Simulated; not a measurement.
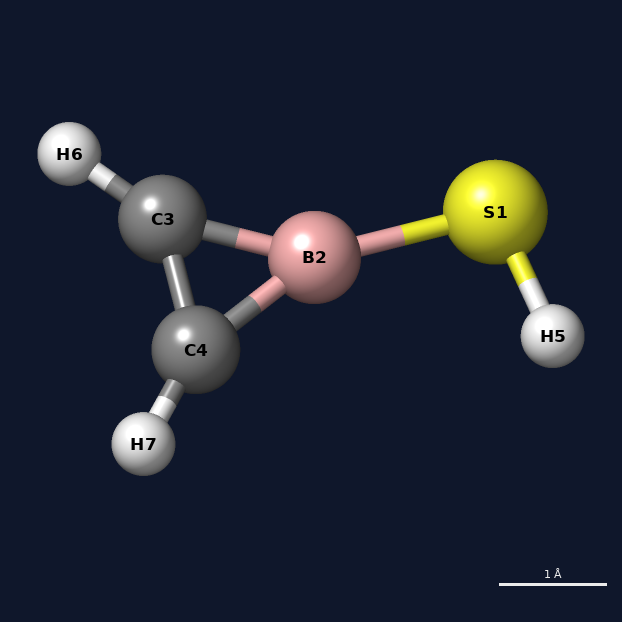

Atoms carry their numbers in the input. The computed structure is the end point of a PBE0-D4/def2-TZVP optimisation. No frequency run is at hand to confirm it as a minimum.

Give these bond angles: B2–S1–H5, S1–B2–C3, S1–B2–C4, C3–B2–C4, B2–C3–C4, B2–C3–H6, C4–C3–H6, B2–C4–C3, B2–C4–H7, C3–C4–H7.

```json
{"angle": "B2–S1–H5", "degrees": "97.2"}
{"angle": "S1–B2–C3", "degrees": "150.0"}
{"angle": "S1–B2–C4", "degrees": "155.8"}
{"angle": "C3–B2–C4", "degrees": "54.2"}
{"angle": "B2–C3–C4", "degrees": "62.9"}
{"angle": "B2–C3–H6", "degrees": "157.9"}
{"angle": "C4–C3–H6", "degrees": "139.2"}
{"angle": "B2–C4–C3", "degrees": "62.9"}
{"angle": "B2–C4–H7", "degrees": "157.8"}
{"angle": "C3–C4–H7", "degrees": "139.3"}
```

Cost: the PBE0-D4/def2-TZVP run behind this (7 atoms in its input) took 15 s (wall time) on 2 threads of Arm Neoverse V2. The host was shared, so the time is rough. The program was a development build.
